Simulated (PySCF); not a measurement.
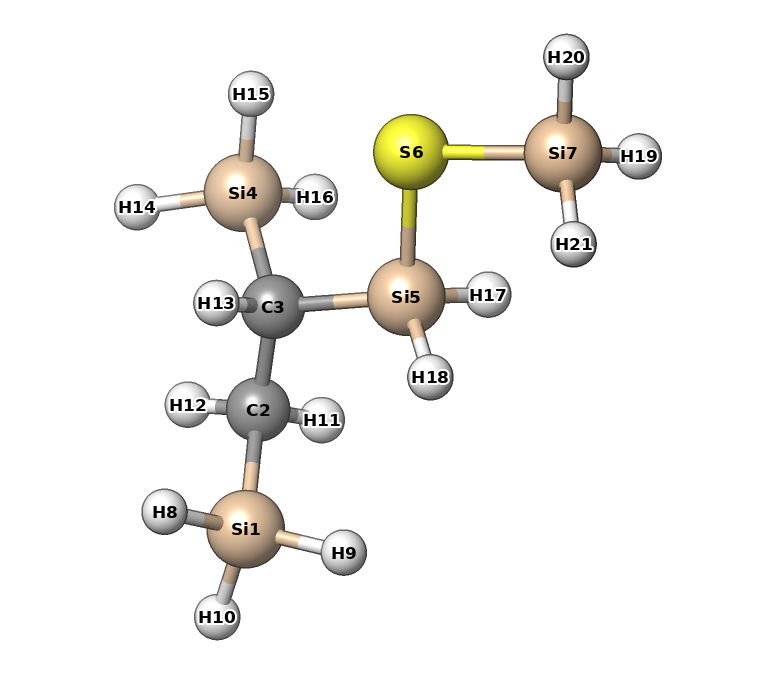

Computed geometry: GFN2-xTB optimisation. No frequency run is at hand to confirm it as a minimum. Electric field gradients from the ground-state density, PBE0/pcSseg-1 (PySCF 2.14.0), non-relativistic apart from any core potentials.

Give the largest field-gradient component, the quadrupole coupling constant and the asymmetry for 33S at S6 (Q = −67.81 mb).

| atom | V_zz (a.u.) | e²qQ/h (MHz) | η |
| --- | --- | --- | --- |
| S6 | −1.651 | 26.3 | 0.66 |

The geometry is semi-empirical. Around Si such bond lengths and angles can be off by a tenth of an ångström or more and by several degrees, and values that hang on the shape move with them.

The PBE0/pcSseg-1 NMR shielding run behind this (21 atoms in its input) needed 58 s of wall time on one thread of Arm Neoverse V2, with a peak memory of 1 GiB. The host was shared with other jobs, which can slow a run.
